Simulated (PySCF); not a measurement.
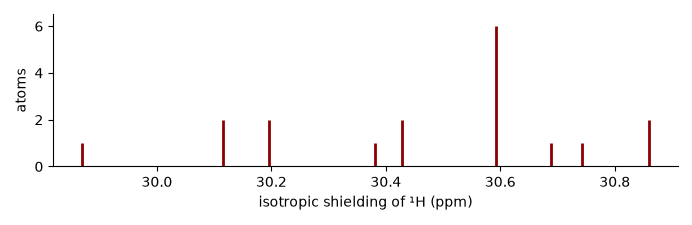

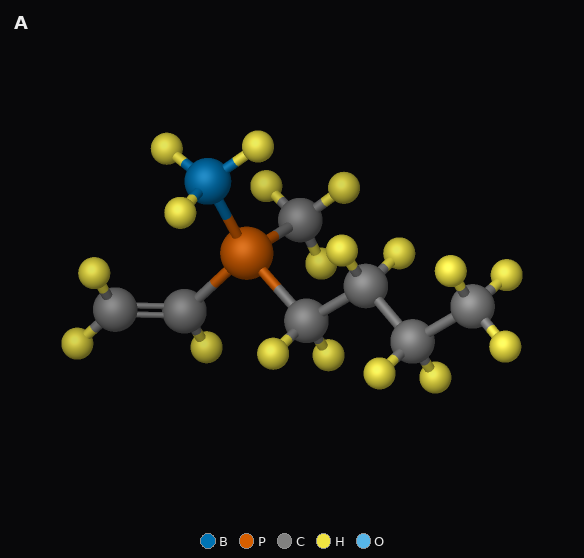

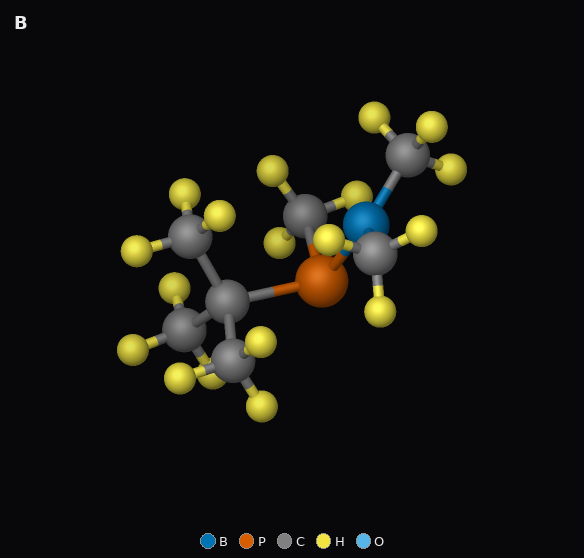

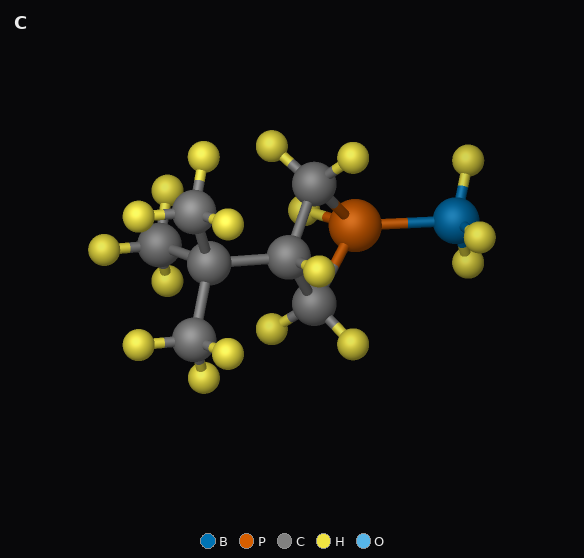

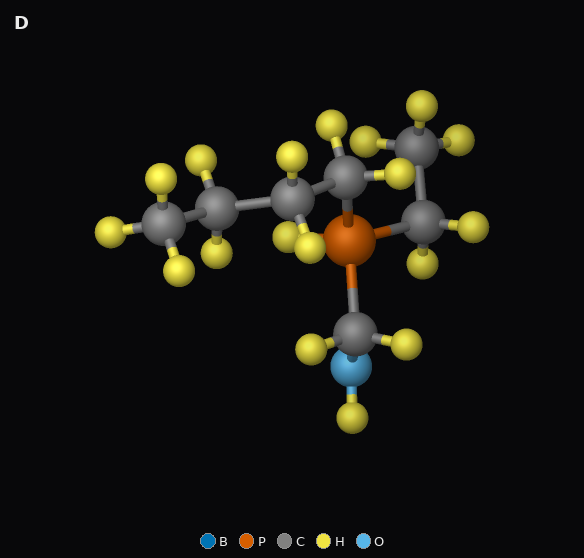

The sticks are computed shieldings of one of the molecules, for one fixed geometry (GFN2-xTB) with near-equal lines merged to their mean. Low shielding means a high chemical shift. Method: GIAO PBE0/pcSseg-1 NMR shielding, non-relativistic, gas phase (PySCF 2.14.0).

Which molecule gives this pattern?

B, `CB(C)P(C)C(C)(C)C`. Its 18 H atoms give lines at 29.87, 30.12 (2 atoms), 30.20 (2 atoms), 30.38, 30.43 (2 atoms), 30.59 (6 atoms), 30.69, 30.74, 30.86 (2 atoms) ppm.

The geometry is semi-empirical. Around B, P such bond lengths and angles can be off by a tenth of an ångström or more and by several degrees, and values that hang on the shape move with them.

Time and hardware: 4 timed runs behind this (PBE0/pcSseg-1 NMR shielding; inputs of 27 atoms) needed 2.5 to 3 min of wall time each, on one thread (processor not recorded).
